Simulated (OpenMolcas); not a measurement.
# AlHCl (SMILES [AlH][Cl]): a first try and a second

Wanted: a single-point energy of AlHCl, ROCCSD/pcseg-1 (electric field -0.02 a.u., field axis x).

The calculation is run with OpenMolcas 26.06.

6 further runs of the same task are left out: 3 that didn't finish, 3 set aside as unsound or not needed.

### 1 The molecule

AlHCl has 3 atoms, charge 0, and is taken as a doublet. SMILES: `[AlH][Cl]`. The shape comes from GFN2-xTB, which is rough for such elements, and wasn't checked as a minimum.

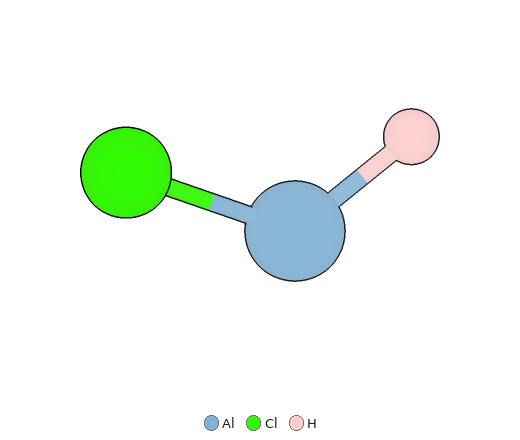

Viewed from a chosen angle; aluminium light blue, chlorine green, hydrogen pink.

### 2 The input as first written

The input, struct.xyz:

```xyz
3

Al    -0.169070    -0.561360    -0.160990
Cl     1.469870     0.139130     0.822080
H     -1.300800     0.422230    -0.661090
```

The input, calc.inp:

```
&GATEWAY
BasLib
$CurrDir
Coord
struct.xyz
Basis
pcseg-1
Group
NoSym
&SEWARD
&FFPT
Dipole
X 0.02
&SCF
UHF
Spin
3
PrOrbitals
1 1
&RASSCF
FileOrb
$Project.UnaOrb
Spin
2
Nactel
1 0 0
Inactive
15
Ras2
1
OutOrbitals
Canonical
OrbListing
Few
&MOTRA
JobIph
Frozen
10
&CCSDT
CCSD
Iterations
50
Extrapolation
5 4
```

Started as:

```console
export MOLCAS_MEM=1860
pymolcas calc.inp > calc.log
```

What it wrote:

```text
--- Start Module: gateway ---

                                              &GATEWAY

                       available to each process: 1.9 GB of memory, 1 thread

 Basis Set     1 Label: AL.PCSEG-1
 Basis set is read from library:.
 basistype.tbl is not found

 Basis Set     2 Label: CL.PCSEG-1
 Basis set is read from library:.
 basistype.tbl is not found

 Basis Set     3 Label: H.PCSEG-1
 Basis set is read from library:.
 basistype.tbl is not found

++    Symmetry information:
      ---------------------

                    Character Table for C1

                             E
                    a        1  x, y, xy, Rz, z, xz, Ry, yz, Rx, I
--

++    Basis set information:
      ----------------------

      Basis set label: AL.PCSEG-1.........

[... 116 lines left out ...]
      Nuclear repulsion energy =   64.65769738
[... 1 line left out ...]
      The following tasks will be executed:
      -------------------------------------

      FFPT    DIPO    COMP    COMP0   X= 0.020000

--- Stop Module: ffpt /rc=_RC_ALL_IS_WELL_ ---

--- Start Module: scf ---

                                                &SCF

                       available to each process: 1.9 GB of memory, 1 thread

 ###############################################################################
 ###    ERROR: Input error!                                                  ###
 ###    zSpin inconsistent with number of electrons                          ###
 ###############################################################################

--- Stop Module: scf /rc=-6 ---

.########################.
.# Non-zero return code #.
.########################.

    Timing: Wall=0.79 User=0.50 System=0.27
```

It took 0.94 s on 1 thread of Intel Xeon 6975P-C (Granite Rapids), shared host; peak memory 0.38 GiB.

### 3 Reading the log

The program broke off before the end.

The log says `ERROR: Input error`. What is wrong: the electron count doesn't fit the spin or reference typed: an even count needs an odd multiplicity, an odd count an even one.

### 4 Second attempt

struct.xyz is that of step 2.

The input, calc.input:

```
&GATEWAY
 BasLib=$CurrDir
 Coord=struct.xyz
 Basis=pcseg-1
 Group=NoSym

&SEWARD

&FFPT
 Dipole
 X 0.02

&SCF
 UHF
 Spin=2
 PrOrbitals=1 2

&RASSCF
 FileOrb=$Project.UnaOrb
 Spin=2
 Nactel=1 0 0
 Inactive=15
 Ras2=1
 OutOrbitals=Canonical
 OrbListing=Few

&MOTRA
 JobIph
 Frozen=10

&CCSDT
 CCSD
 Iterations=50
 Extrapolation=5 4
```

The basis set pcseg-1 is read from a file made from the Basis Set Exchange's data (not shown).

Started as:

```console
export MOLCAS_MEM=1860
pymolcas calc.input > calc.log
```

What it wrote:

```text
--- Start Module: gateway ---
[...]
--- Stop Module: gateway /rc=_RC_ALL_IS_WELL_ ---
[...]
      Basis functions           41
[...]
       Convergence after  13 Iterations
[...]
::    Total SCF energy                               -701.9927307537
[...]
      Total spin, S                                     0.5025695763
[...]
      Number of active orbitals                  1
[...]
      Spin quantum number                      0.5
[...]
      Active orbitals                            1
[...]
      Number of CSFs                             1
[...]
      Number of root(s) required                 1
[...]
      Convergence after  7 iterations
[...]
      printout of CI-coefficients larger than  0.05 for root  1
      energy=    -701.991676
      conf/sym  1     Coeff  Weight
             1  u   1.00000 1.00000
      Natural orbitals and occupation numbers for root  1
      sym 1:   1.000000
      ************************************************************************************************************************
      *                                                    Final results                                                     *
[...]
::    RASSCF root number  1 Total energy:   -701.99167617
[...]
      Total electronic charge=   31.000000
      Total            charge=   -0.000000
[...]
      Dipole Moment (debye):
      Origin of the operator (angstrom)=    0.7231   -0.1565    0.3770
                   X= -3.2502E+00               Y= -9.7217E-01               Z= -9.6989E-01           Total=  3.5284E+00
      Quadrupole Moment (debye*angstrom):
[...]
--- Start Module: motra ---
[...]
      *** WARNING: Default frozen orbitals is overwritten by user input.
      *** Default values:   7
[...]
--- Stop Module: motra /rc=_RC_ALL_IS_WELL_ ---
--- Start Module: ccsdt ---
[...]
      Convergence after                    15  Iterations
      Total energy (diff) :    -702.18647320      -0.00000005
[...]
--- Stop Module: ccsdt /rc=_RC_ALL_IS_WELL_ ---
[...]
```

Run time: 2.3 s. Hardware: 1 thread of Intel Xeon 6975P-C (Granite Rapids), shared host; peak memory 0.38 GiB.

### 5 Results

Level: ROCCSD/pcseg-1 (electric field -0.02 a.u., field axis x).

| quantity | value |
| --- | --- |
| total energy | -702.18647 Eh |
